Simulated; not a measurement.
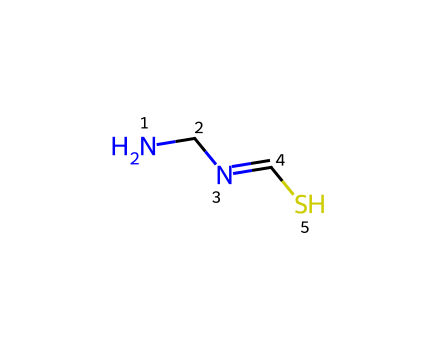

Skeletal drawing with numbered atoms; wedges and dashes mark any stereocentres. The configuration is that of a computed structure (PBE-D4/def2-SVP).

Question: What are the Cahn–Ingold–Prelog descriptors?

Answer: N3=C4: E.

Question: Give a SMILES with the stereochemistry.

Answer: NC/N=C/S

A run of the calculation behind this (11 atoms in its input) took 17 s of wall time on 4 threads of Arm Neoverse V2. The host was shared with other jobs. The program was a development build.
